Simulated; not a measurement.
# Fl: atomic calculation

System: Fl, configuration [Rn] 5f14 6d10 7s2 7p2.
Method: scalar-relativistic Kohn-Sham, PBE, spin-polarised, spherical densities, point nucleus (a radial solver).

### What the run reported

```tsv
quantity	value
outcome	converged
total energy	−49435.8961 hartree
kinetic energy	68228.9671 hartree
electron–nucleus energy	−134372.2931 hartree
Hartree energy	17416.9406 hartree
exchange–correlation energy	−709.510660 hartree
radius at density 0.001 e/bohr³	4.83 bohr
SCF iterations	15
hardware	1 thread of Arm Neoverse V1, 23 GiB of memory available, shared host
```

### What is odd here

A numerical setting was moved from its usual value: mesh end rmax = 20. The program ran to the end, and its total energy equals that of the same run with the usual input (−49435.89608 hartree) within 10⁻⁵ hartree, so the oddity leaves no trace in it.

### Input file
```
Z 114
configuration [Rn] 5f14 6d10 7s2 7p2
relativity scalar-relativistic
functional pbe,pbe
spin polarised
nucleus point
c 137.035999084
mesh_end 20
max_iterations 66
```

Energies in input and log are in hartree, lengths in bohr.

The run was one of a batch that the task file lists, launched with:
```bash
python <driver script> task.json out
```

### Log
```
1s      1   1.0000       -7493.80718036
2s      1   1.0000       -1540.78814441
2p      1   3.0000       -1128.98069042
3s      1   1.0000        -414.45208997
3p      1   3.0000        -305.19855475
3d      1   5.0000        -243.91327747
4s      1   1.0000        -119.51422278
4p      1   3.0000         -84.32881006
4d      1   5.0000         -61.03334580
4f      1   7.0000         -39.73687580
5s      1   1.0000         -31.63673160
5p      1   3.0000         -19.91849858
5d      1   5.0000         -11.37803463
5f      1   7.0000          -3.60531962
6s      1   1.0000          -6.05522785
6p      1   3.0000          -2.83961604
6d      1   5.0000          -0.62715733
7s      1   1.0000          -0.58893091
7p      1   2.0000          -0.13266317
1s      2   1.0000       -7493.80676177
2s      2   1.0000       -1540.78803132
2p      2   3.0000       -1128.98048124
3s      2   1.0000        -414.45187467
3p      2   3.0000        -305.19834448
3d      2   5.0000        -243.91312197
4s      2   1.0000        -119.51396185
4p      2   3.0000         -84.32853134
4d      2   5.0000         -61.03306518
4f      2   7.0000         -39.73660926
5s      2   1.0000         -31.63623126
5p      2   3.0000         -19.91805170
5d      2   5.0000         -11.37742765
5f      2   7.0000          -3.60446116
6s      2   1.0000          -6.05384917
6p      2   3.0000          -2.83863540
6d      2   5.0000          -0.61888473
7s      2   1.0000          -0.56298682
7p      2   0.0000          -0.08938115
Etot -49435.89608282458
Ekin 68228.96709131333
Encl -134372.2931493022
Eh 17416.940635401257
Exc -709.510660236988
err 2.6197818181010717e-09
it 15
```

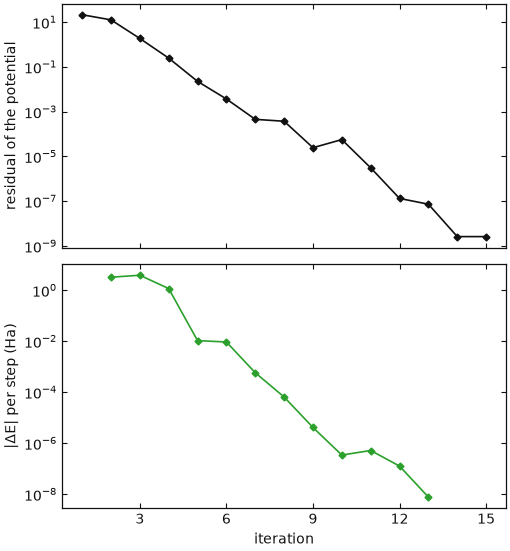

**Figure 1.** Convergence: residual of the potential and change of the energy from step to step (the smallest changes aren't drawn) against the iteration. The residual comes down, with one marked jump up, by a factor of about 2, at step 10. It goes from 22 to 2.6×10⁻⁹ in 15 steps.

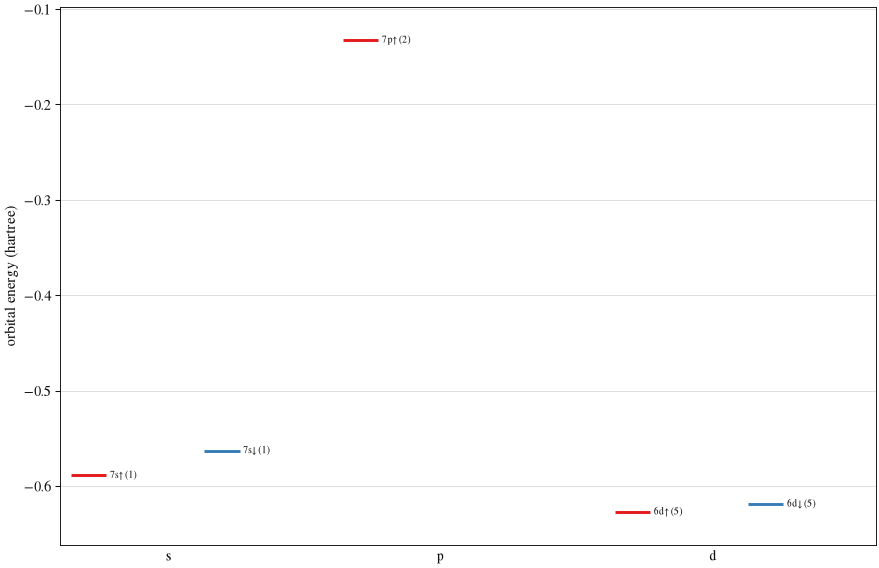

**Figure 2.** The outer levels are drawn by angular momentum (occupations in brackets, up spins at the left of each column and down spins at the right). They are the filled levels of this odd run. The highest occupied level is 7p up at −0.133 hartree. From the top down the occupied levels run 7p up (−0.133 hartree), 7s down (−0.563 hartree), 7s up (−0.589 hartree), 6d down (−0.619 hartree), 6d up (−0.627 hartree). The largest exchange splitting (down less up) among the shells drawn in both spins is that of 7s, 0.0259 hartree.

Of two timed runs behind this, the shorter needed 0.46 s of wall time and the longer 0.47 s, on one thread of Arm Neoverse V1. The machines were shared with other jobs, which can slow a run.
